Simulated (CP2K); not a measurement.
# HSe (SMILES [SeH]) at UHF/3-21G

What is the energy change on altering one bond length of HSe at UHF/3-21G? 

The calculation is run with CP2K 2026.2.

3 further runs of the same task are left out: 3 that didn't finish.

## (1) The molecule

HSe has 2 atoms, charge 0, and is taken as a doublet. As SMILES, `[SeH]`. The shape is that of a PBE0-D4/def2-TZVP optimisation.

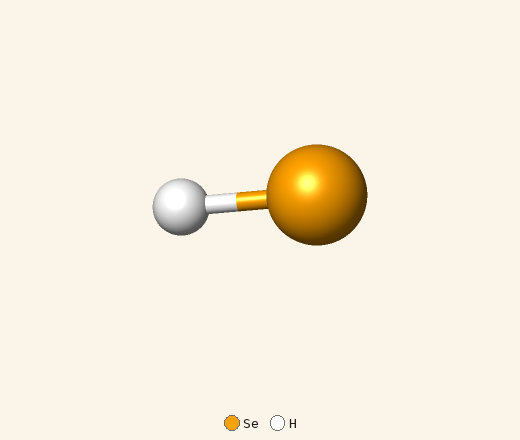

Viewed from a chosen angle; selenium orange, hydrogen white.

## (2) A single-point energy at UHF/3-21G

The input, gas.inp:

```
&GLOBAL
  PROJECT gas
  RUN_TYPE ENERGY
  PRINT_LEVEL MEDIUM
&END

&FORCE_EVAL
  METHOD Quickstep
  &DFT
    BASIS_SET_FILE_NAME ./3_21g.basis
    POTENTIAL_FILE_NAME POTENTIAL
    MULTIPLICITY 2
    UNRESTRICTED_KOHN_SHAM T
    &QS
      METHOD GAPW
      EPS_DEFAULT 1.0E-10
    &END
    &MGRID
      CUTOFF 280
      REL_CUTOFF 50
      NGRIDS 4
    &END
    &POISSON
      PERIODIC NONE
      POISSON_SOLVER MULTIPOLE
    &END
    &SCF
      SCF_GUESS ATOMIC
      EPS_SCF 1.0E-06
      MAX_SCF 60
      ADDED_MOS 3
      &DIAGONALIZATION
        ALGORITHM STANDARD
      &END
      &MIXING
        METHOD DIRECT_P_MIXING
        ALPHA 0.4
      &END
    &END
    &XC
      &XC_FUNCTIONAL NONE
      &END
      &HF
        FRACTION 1
        &SCREENING
          EPS_SCHWARZ 1.0E-10
        &END
        &MEMORY
          MAX_MEMORY 1050
        &END
      &END
    &END
    &PRINT
      &MOMENTS
        PERIODIC F
        REFERENCE COM
        MAX_MOMENT 1
      &END
      &MO ON
        ENERGIES T
        OCCUPATION_NUMBERS T
        NDIGITS 6
        &EACH
          QS_SCF 0
        &END
        ADD_LAST NUMERIC
      &END
      &LOWDIN ON
      &END
      &HIRSHFELD OFF
      &END
      &MO_MOLDEN ON
        NDIGITS 8
      &END
    &END
  &END
  &SUBSYS
    &CELL
      ABC 8.2 7.5 7.6
      PERIODIC NONE
    &END
    &COORD
      SCALED T
      Se   0.42381707   0.53009333   0.45843421
      H    0.57618293   0.46990667   0.54156579
    &END
    &KIND Se
      BASIS_SET 3-21G
      POTENTIAL ALL
      LEBEDEV_GRID 194
      RADIAL_GRID 100
    &END
    &KIND H
      BASIS_SET 3-21G
      POTENTIAL ALL
      LEBEDEV_GRID 194
      RADIAL_GRID 100
    &END
  &END
&END
```

Launch:

```sh
$ OMP_NUM_THREADS=1 cp2k.psmp -i gas.inp > gas.out 2>&1
```

Standard output:

```text
CP2K| version string:                                       CP2K version 2026.2
[...]
 GLOBAL| Method name                                                        CP2K
[...]
 GLOBAL| Run type                                                         ENERGY
[...]
 DFT| Spin unrestricted (spin-polarized) Kohn-Sham calculation               UKS
 DFT| Multiplicity                                                             2
[...]
 DFT| Charge                                                                   0
[...]
 QS| Method:                                                                GAPW
[...]
 QS| Density cutoff [a.u.]:                                                140.0
[...]
 QS| Relative density cutoff [a.u.]:                                        25.0
[...]
                             - Atoms:                                          2
[...]
                             - Spherical basis functions:                     24
[...]
 Number of electrons:                                                         18
[...]
     1 P_Mix/Diag. 0.40E+00    0.5     0.17798405     -2388.9676253717 -2.39E+03
[...]
    43 DIIS/Diag.  0.43E-07    0.1     0.00000036     -2389.0361394361 -9.09E-13
  *** SCF run converged in    43 steps ***
[...]
  Overlap energy of the core charge distribution:               0.00000475348075
  Self energy of the core charge distribution:               -640.82533531299316
  Core Hamiltonian energy:                                  -1929.84113286350726
  Hartree energy:                                             101.50415757236384
  Exchange-correlation energy:                                  0.00000000000000
  Hartree-Fock Exchange energy:                               -85.76654024385776
[...]
  Ideal and single determinant S**2 :                    0.750000       0.753119
[...]
                     Mulliken Population Analysis
 #  Atom  Element  Kind  Atomic population (alpha,beta) Net charge  Spin moment
       1     Se       1        17.527398    16.448046     0.024557     1.079352
       2     H        2         0.472602     0.551954    -0.024557    -0.079352
 # Total charge and spin       18.000000    17.000000     0.000000     1.000000
[...]
  Dipole moment [Debye]
    X=  0.7450140E+00 Y= -0.2701642E+00 Z=  0.3780836E+00  Total=      0.8780557
 ENERGY| Total FORCE_EVAL ( QS ) energy [hartree]          -2389.036139436116628
[...]
```

Wall time 6.9 s (1 thread of Arm Neoverse V2, shared host); peak memory 0.34 GiB.

## (3) The distorted shape, same level

The input, calc.inp:

```
&GLOBAL
    PROJECT calc
    RUN_TYPE ENERGY
    PRINT_LEVEL MEDIUM
&END GLOBAL

&FORCE_EVAL
    METHOD QS
    &DFT
        BASIS_SET_FILE_NAME ./3_21g.basis
        POTENTIAL_FILE_NAME POTENTIAL
        CHARGE 0
        MULTIPLICITY 2
        SPIN_POLARIZED T
        &QS
            METHOD GAPW
            EPS_DEFAULT 1.0E-10
        &END QS
        &MGRID
            CUTOFF 280
            REL_CUTOFF 50
            NGRIDS 4
        &END MGRID
        &POISSON
            PERIODIC NONE
            POISSON_SOLVER MULTIPOLE
        &END POISSON
        &SCF
            SCF_GUESS ATOMIC
            EPS_SCF 1.0E-05
            MAX_SCF 40
            &OT ON
                MINIMIZER DIIS
                PRECONDITIONER FULL_ALL
            &END OT
            &OUTER_SCF
                EPS_SCF 1.0E-05
                MAX_SCF 2
            &END OUTER_SCF
        &END SCF
        &XC
            &XC_FUNCTIONAL NONE
            &END XC_FUNCTIONAL
            &HF
                FRACTION 1
                &SCREENING
                    EPS_SCHWARZ 1.0E-10
                    SCREEN_ON_INITIAL_P F
                &END SCREENING
                &INTERACTION_POTENTIAL
                    POTENTIAL_TYPE COULOMB
                &END INTERACTION_POTENTIAL
                &MEMORY
                    MAX_MEMORY 1050
                &END MEMORY
            &END HF
        &END XC
        &PRINT
            &MOMENTS
                PERIODIC F
                REFERENCE COM
                MAX_MOMENT 1
            &END MOMENTS
            &MO_CUBES
                NLUMO 2
                NHOMO -1
                WRITE_CUBE F
            &END MO_CUBES
            &LOWDIN ON
            &END LOWDIN
            &HIRSHFELD OFF
            &END HIRSHFELD
        &END PRINT
    &END DFT
    &SUBSYS
        &CELL
            ABC [angstrom] 8.4 7.5 7.7
            PERIODIC NONE
        &END CELL
        &COORD
            UNIT bohr
            Se    -1.5346882     0.5544721    -0.7760652
            H      1.1805119    -0.4265112     0.5969645
        &END COORD
        &TOPOLOGY
            &CENTER_COORDINATES
            &END CENTER_COORDINATES
        &END TOPOLOGY
        &KIND Se
            BASIS_SET 3-21G
            POTENTIAL ALL
            LEBEDEV_GRID 194
            RADIAL_GRID 100
        &END KIND
        &KIND H
            BASIS_SET 3-21G
            POTENTIAL ALL
            LEBEDEV_GRID 194
            RADIAL_GRID 100
        &END KIND
    &END SUBSYS
&END FORCE_EVAL
```

Launch:

```sh
$ OMP_NUM_THREADS=1 cp2k.psmp -i calc.inp > calc.out 2>&1
```

Standard output:

```text
CP2K| version string:                                       CP2K version 2026.2
[...]
 GLOBAL| Method name                                                        CP2K
[...]
 GLOBAL| Run type                                                         ENERGY
[...]
 DFT| Spin unrestricted (spin-polarized) Kohn-Sham calculation               UKS
 DFT| Multiplicity                                                             2
[...]
 DFT| Charge                                                                   0
[...]
 QS| Method:                                                                GAPW
[...]
 QS| Density cutoff [a.u.]:                                                140.0
[...]
 QS| Relative density cutoff [a.u.]:                                        25.0
[...]
                             - Atoms:                                          2
[...]
                             - Spherical basis functions:                     24
[...]
 Number of electrons:                                                         18
[...]
     1 OT DIIS     0.15E+00    0.5     0.59054966     -2330.9445263177 -2.33E+03
[...]
    15 OT DIIS     0.15E+00    0.2     0.00000992     -2389.0235734934 -3.42E-08
  *** SCF run converged in    15 steps ***
[...]
  Overlap energy of the core charge distribution:               0.00000005698603
  Self energy of the core charge distribution:               -640.82533531299316
  Core Hamiltonian energy:                                  -1929.92454923554965
  Hartree energy:                                             101.60599347416968
  Exchange-correlation energy:                                  0.00000000000000
  Hartree-Fock Exchange energy:                               -85.71214039712189
[...]
                     Mulliken Population Analysis
 #  Atom  Element  Kind  Atomic population (alpha,beta) Net charge  Spin moment
       1     Se       1        17.583188    16.415957     0.000855     1.167231
       2     H        2         0.416812     0.584043    -0.000855    -0.167231
 # Total charge and spin       18.000000    17.000000    -0.000000     1.000000
[...]
  Dipole moment [Debye]
    X=  0.5253885E+00 Y= -0.1904914E+00 Z=  0.2668383E+00  Total=      0.6192921
[...]
 HOMO - LUMO gap [eV] :    9.325180
 ENERGY| Total FORCE_EVAL ( QS ) energy [hartree]          -2389.023573493447657
[...]
```

Run time: 9.6 s. Hardware: 1 thread of Arm Neoverse V2, shared host; peak memory 0.34 GiB.

## (4) Outcome

At UHF/3-21G:

| quantity | value |
| --- | --- |
| first shape: total energy | -2389.03614 Eh |
| first shape: dipole moment | 0.88 D |
| first shape: HOMO energy (highest over α and β) | -9.17 eV |
| first shape: LUMO energy (lowest over α and β) | 0.15 eV |
| first shape: ⟨S²⟩ | 0.753 |
| distorted shape: total energy | -2389.02357 Eh |
| distorted shape: dipole moment | 0.62 D |
| distorted shape: HOMO energy (highest over α and β) | -9.18 eV |
| distorted shape: LUMO energy (lowest over α and β) | 0.14 eV |
| distorted shape: ⟨S²⟩ | 0.768 |
| energy change with the Se1–H2 bond stretched from 1.471 to 1.692 Å | 0.342 eV |

What this shows: With the Se1–H2 bond stretched from 1.471 to 1.692 Å the energy rises by 0.34 eV (7.9 kcal/mol). The first shape isn't relaxed at this level, so the change isn't measured from a minimum.
